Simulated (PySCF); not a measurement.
Run report: CH₄Si₂, geometry relaxation

CH₄Si₂, computed with RKS PBE0-D4/def2-TZVP, density fitting (PySCF 2.14.0).

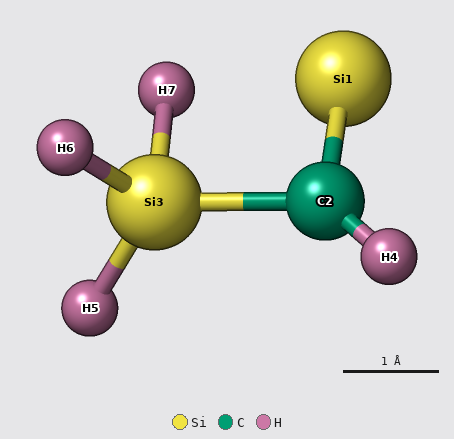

Figure 1. The input geometry (ball-and-stick view, seen at a tilt; atoms are numbered from 1 in the order of the input). Bond lengths as drawn: C–H 1.10 Å, C–Si 1.76 to 1.81 Å and H–Si 1.51 to 1.62 Å.

**The input**
```python
import json, numpy as np
from pyscf import gto, scf, dft, mp, cc
EV, BOHR = 27.211386245988, 0.529177210903
mol = gto.M(atom="""
Si -0.759349 -1.170834 0.219852
C -0.758786 0.509275 -0.314563
Si 0.982302 0.698512 0.159193
H -1.491688 1.193073 -0.761166
H 2.072786 0.772228 -0.875492
H 1.386006 1.477935 1.382191
H 1.028453 -0.835825 0.663345
""", basis="def2-tzvp", charge=0, spin=0, max_memory=4335, verbose=0)
def mean_field(mol, dm=None):
    mf = dft.RKS(mol, xc="pbe0").density_fit()
    mf.conv_tol = 1e-9; mf.grids.level = 4
    mf.kernel(dm0=dm)
    if not mf.converged: mf = mf.newton().run(mf.mo_coeff, mf.mo_occ)
    assert mf.converged
    return mf
def d4(mol):
    from pyscf.dispersion.dftd4 import DFTD4Dispersion
    real = gto.M(atom=[(mol.atom_pure_symbol(i), mol.atom_coord(i)) for i in range(7)], unit='B', charge=mol.charge, spin=None, basis='def2-svp', verbose=0)
    r = DFTD4Dispersion(real, xc="pbe0", atm=True).get_dispersion(grad=True); return r["energy"], r["gradient"]
def energy_and_gradient(mol, dm=None):
    mf = mean_field(mol, dm); e, g = d4(mol)
    return mf, (mf.e_tot + e) * EV, (mf.nuc_grad_method().kernel()[:7] + g) * EV / BOHR
out = {}
# rational-function steps on a BFGS-updated Hessian; the first Hessian (eV/A^2) comes from GFN2-xTB
H = np.load("h0.npy"); x = mol.atom_coords(unit="A").ravel(); dm = old = None; trust = 0.2; steps = []
for it in range(90):
    mol.set_geom_(x.reshape(-1, 3), unit="A"); mf, e, g = energy_and_gradient(mol, dm); g = g.ravel(); dm = mf.make_rdm1()
    print(f"relax step {it + 1}: E = {e:.6f} eV, largest force component {abs(g).max():.4f} eV/A", flush=True); steps.append([e, x.reshape(-1, 3).tolist(), (-g).reshape(-1, 3).tolist()])
    if abs(g).max() < 0.008: out['converged'] = True; break
    if old is not None:
        s, z = x - old[0], g - old[1]
        if s @ z > 1e-8: H = H + np.outer(z, z) / (s @ z) - np.outer(H @ s, H @ s) / (s @ H @ s)
        trust = max(0.03, trust / 2) if e > old[2] + 1e-4 else min(0.35, trust * 1.3)
    w, V = np.linalg.eigh(H); w = np.maximum(abs(w), 0.08); f = V.T @ g; M = np.diag(np.append(w, 0.0)); M[-1, :-1] = M[:-1, -1] = f
    dx = V @ (-f / (w - np.linalg.eigvalsh(M)[0])); big = np.linalg.norm(dx.reshape(-1, 3), axis=1).max(); dx *= min(1, trust / big)
    old = (x, g, e); x = x + dx
out.update(energy=e, forces=steps[-1][2], positions=steps[-1][1], steps=steps)
out['s2'] = mf.spin_square()[0]; out['nelec'] = mol.nelec
print(f"Total energy {out['energy']:.6f} eV, <S^2> {out['s2']:.4f}")
json.dump(out, open("out.json", "w"), default=float)
```

Run as:
```bash
OMP_NUM_THREADS=2 python run.py
```

**What the program printed**
```
relax step 1: E = -16848.199033 eV, largest force component 0.7414 eV/A
relax step 2: E = -16848.158124 eV, largest force component 1.3542 eV/A
relax step 3: E = -16848.205434 eV, largest force component 0.5812 eV/A
relax step 4: E = -16848.222110 eV, largest force component 0.2817 eV/A
relax step 5: E = -16848.232591 eV, largest force component 0.0459 eV/A
relax step 6: E = -16848.232689 eV, largest force component 0.0239 eV/A
relax step 7: E = -16848.232787 eV, largest force component 0.0067 eV/A
```

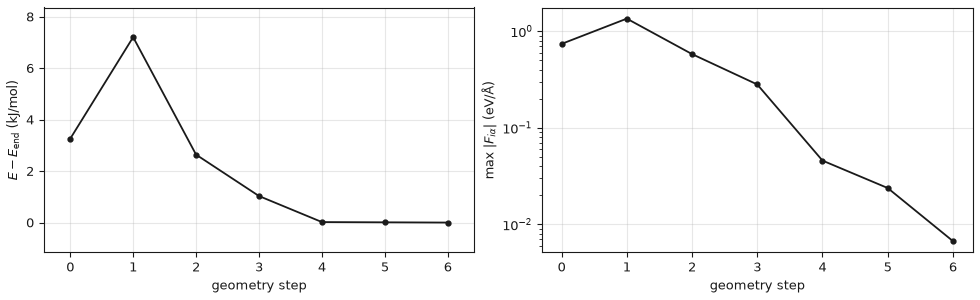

Figure 2. Progress of the relaxation, step by step (the first geometry is step 0 here and step 1 in the log).

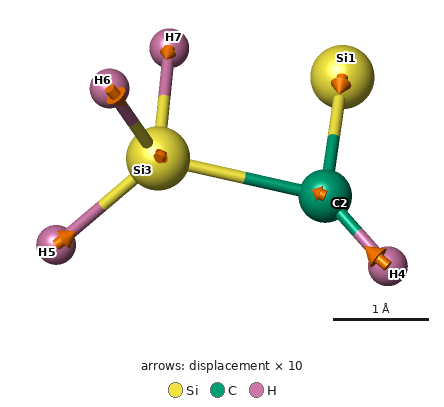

Figure 3. The starting structure with the displacements as orange arrows, magnified 10 times (ball-and-stick view, seen at a tilt). The two geometries are laid on each other by the best rigid fit. H4 moves most after the best rigid fit: 0.033 Å. Largest moves by element: H 0.033 Å, Si 0.024 Å, C 0.016 Å. Among the contacts that change: Si1–C2 1.763 → 1.736 Å, Si3–H7 1.616 → 1.589 Å, C2–Si3 1.814 → 1.791 Å, C2–H4 1.097 → 1.079 Å. The energy falls by 3.26 kJ/mol in 6 geometry steps. The largest force component goes from 0.74 to 0.0067 eV/Å. (Atoms are counted from 1 in the order of the input.)

```
Total energy -16848.232787 eV, <S^2> 0.0000
```

**Trajectory as extended XYZ (Å, eV, eV/Å), 7 frames, from step=1 to step=7**
```
7
Properties=species:S:1:pos:R:3:forces:R:3 step=1 energy=-16848.19903
Si   -0.7593   -1.1708    0.2199    0.0743   0.7414  -0.2156
C    -0.7588    0.5093   -0.3146    0.1298  -0.2011   0.1005
Si    0.9823    0.6985    0.1592   -0.2720  -0.1917  -0.0119
H    -1.4917    1.1931   -0.7612    0.4165  -0.4109   0.2661
H     2.0728    0.7722   -0.8755   -0.2306  -0.0075   0.2350
H     1.3860    1.4779    1.3822   -0.0827  -0.1558  -0.2842
H     1.0285   -0.8358    0.6633   -0.0352   0.2258  -0.0900
7
Properties=species:S:1:pos:R:3:forces:R:3 step=2 energy=-16848.15812
Si   -0.8065   -1.1555    0.1967   -0.0698   0.1613  -0.0695
C    -0.7558    0.5018   -0.3105    0.2818  -0.4842   0.2346
Si    0.9864    0.6325    0.1823   -0.2833   1.3542  -0.5203
H    -1.4549    1.1935   -0.7461   -0.0096   0.1545  -0.0496
H     2.0358    0.7669   -0.8561    0.0549   0.0048  -0.0783
H     1.3602    1.4666    1.3491    0.0063   0.0557   0.0821
H     1.0951   -0.7599    0.6573    0.0199  -1.2463   0.4010
7
Properties=species:S:1:pos:R:3:forces:R:3 step=3 energy=-16848.20543
Si   -0.7355   -1.1442    0.2141   -0.0450  -0.2877   0.0796
C    -0.7381    0.5035   -0.3061    0.3507  -0.2419   0.1801
Si    0.9689    0.7015    0.1553   -0.2065  -0.4241   0.0485
H    -1.4477    1.1627   -0.7309   -0.5812   0.4747  -0.3289
H     2.0280    0.7812   -0.8484    0.3453   0.0082  -0.3255
H     1.3553    1.4775    1.3303    0.1334   0.2389   0.4131
H     1.0300   -0.8358    0.6583    0.0033   0.2321  -0.0670
7
Properties=species:S:1:pos:R:3:forces:R:3 step=4 energy=-16848.22211
Si   -0.7443   -1.1671    0.2239    0.0741   0.1928  -0.0420
C    -0.7475    0.4921   -0.3082   -0.2138   0.1933  -0.1159
Si    0.9723    0.7040    0.1539    0.1197  -0.1450   0.0953
H    -1.4875    1.1636   -0.7467    0.2817  -0.2808   0.1709
H     2.0598    0.7841   -0.8780   -0.1855  -0.0065   0.1827
H     1.3709    1.4966    1.3662   -0.0689  -0.1377  -0.2288
H     1.0374   -0.8260    0.6611   -0.0072   0.1841  -0.0623
7
Properties=species:S:1:pos:R:3:forces:R:3 step=5 energy=-16848.23259
Si   -0.7399   -1.1613    0.2197    0.0007   0.0001   0.0027
C    -0.7479    0.4931   -0.3060    0.0068   0.0089  -0.0065
Si    0.9710    0.6953    0.1570    0.0150  -0.0211   0.0149
H    -1.4781    1.1581   -0.7422    0.0178  -0.0227   0.0138
H     2.0440    0.7860   -0.8691   -0.0125  -0.0007   0.0110
H     1.3614    1.4920    1.3509   -0.0031  -0.0103  -0.0131
H     1.0510   -0.8139    0.6612   -0.0247   0.0459  -0.0230
7
Properties=species:S:1:pos:R:3:forces:R:3 step=6 energy=-16848.23269
Si   -0.7418   -1.1603    0.2217    0.0154   0.0067  -0.0019
C    -0.7450    0.4926   -0.3077   -0.0126   0.0200  -0.0005
Si    0.9723    0.6964    0.1572   -0.0184  -0.0239  -0.0022
H    -1.4752    1.1572   -0.7416   -0.0127   0.0034  -0.0071
H     2.0444    0.7869   -0.8676    0.0104  -0.0006  -0.0064
H     1.3627    1.4900    1.3513    0.0021   0.0053   0.0074
H     1.0444   -0.8104    0.6566    0.0158  -0.0107   0.0105
7
Properties=species:S:1:pos:R:3:forces:R:3 step=7 energy=-16848.23279
Si   -0.7395   -1.1598    0.2194   -0.0021  -0.0008   0.0013
C    -0.7466    0.4944   -0.3066    0.0067  -0.0007  -0.0008
Si    0.9717    0.6960    0.1570   -0.0027   0.0019  -0.0013
H    -1.4771    1.1578   -0.7422   -0.0048   0.0011  -0.0013
H     2.0445    0.7858   -0.8680    0.0005   0.0000  -0.0002
H     1.3625    1.4906    1.3508    0.0015   0.0006   0.0023
H     1.0466   -0.8102    0.6586    0.0008  -0.0019  -0.0001
```

**Summary**

```json
{"quantity": "outcome", "value": "converged"}
{"quantity": "total energy", "value": "−16848.2328 eV"}
{"quantity": "largest force (length of the vector) at the end", "value": "0.007 eV/Å"}
{"quantity": "hardware", "value": "2 threads of AMD EPYC, 23 GiB of memory available, shared host"}
{"quantity": "wall time", "value": "54 s (CPU time 1.7 min)"}
{"quantity": "peak memory", "value": "1.2 GiB"}
```
